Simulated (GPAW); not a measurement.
# BiPt: crystal density minus free atoms

BiPt in the hexagonal space group P6₃/mmc, with a = 3.858 Å and c = 7.420 Å. Plotted is the PBE density from GPAW (a 450 eV cutoff and 7 × 7 × 3 k-points) minus the superposed densities of free spherical atoms, in a plane that holds the shortest Bi–Pt distance. The cell and the atoms were relaxed with PBE first. Red marks more electrons than in the free atoms, blue fewer; grey discs hide the 0.65 Å about each nucleus in or near the plane. Values under −0.11 e/Å³, found near nuclei, share the last colour.

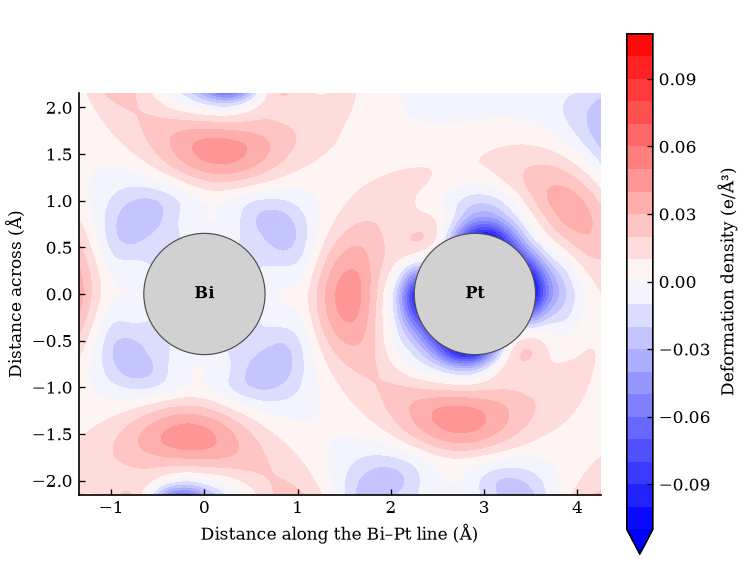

Bi and Pt are 2.90 Å apart, and the deformation density between them is highest about halfway, at 0.050 e/Å³. There is no strong ridge between the nuclei, as is usual for metals, whose bonding electrons are spread over the whole crystal. Summed over the region nearest to each atom, the charges are Pt −0.17 e and Bi +0.17 e (positive: electrons lost). In the whole cell, more than half an ångström from the nuclei, the deformation density runs from −0.166 to 0.051 e/Å³. The structure is taken as given: this run doesn't tell whether it is the form that the compound takes at room conditions.

Unless a measurement is named, the values are calculated.

Run time: 22 s on 4 MPI ranks of Arm Neoverse N1, shared host (GPAW, SCF and density, PBE, BiPt, 4 atoms, k-mesh 7×7×3, cutoff 450 eV).
